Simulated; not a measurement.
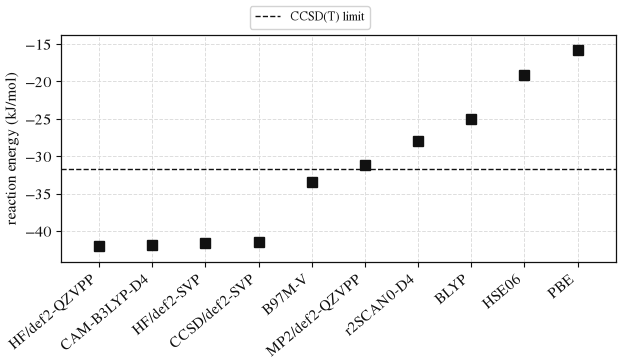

Electronic reaction energy of SiBr₂ (Br[Si]Br) [singlet] + SiH₄O (O[SiH3]) → Si₂H₃OBr ([SiH3]O[Si]Br) [singlet] + HBr (Br) (SMILES in brackets) at several levels (functionals in def2-TZVPP unless a basis is named), isolated molecules at PBE0-D4 triple-zeta geometries, minima by their frequencies, no zero-point or thermal terms. The line is frozen-core CCSD(T) at the basis limit (MP2 extrapolated from triple and quadruple zeta, plus CCSD(T) less MP2 in a smaller set). No dispersion term is added to BLYP, HSE06 and PBE. The distance of HF/def2-SVP, CCSD/def2-SVP and MP2/def2-QZVPP to the limit includes basis error. The limit lies 5.8 kJ/mol from CCSD(T)/def2-TZVPP, so the line itself is uncertain by a part of that.

Question: Which level comes closest to the line (CCSD(T) limit), and which misses most?

Answer: Closest MP2/def2-QZVPP (−31.2 kJ/mol), against −31.7 kJ/mol; farthest PBE (−15.9 kJ/mol).

Question: Give the values.

Answer:
| level | kJ/mol | less CCSD(T) limit |
| --- | --- | --- |
| HF/def2-QZVPP | −42.1 | −10.4 |
| CAM-B3LYP-D4 | −41.8 | −10.2 |
| HF/def2-SVP | −41.6 | −9.9 |
| CCSD/def2-SVP | −41.5 | −9.8 |
| B97M-V | −33.5 | −1.8 |
| MP2/def2-QZVPP | −31.2 | 0.4 |
| r2SCAN0-D4 | −28.0 | 3.7 |
| BLYP | −25.0 | 6.7 |
| HSE06 | −19.1 | 12.5 |
| PBE | −15.9 | 15.8 |
| CCSD(T) limit | −31.7 | 0.0 |

Note: no scalar relativity up to krypton; outer-core shells are correlated without core-valence functions, which makes the correlated values less sure; one conformer of each flexible molecule.
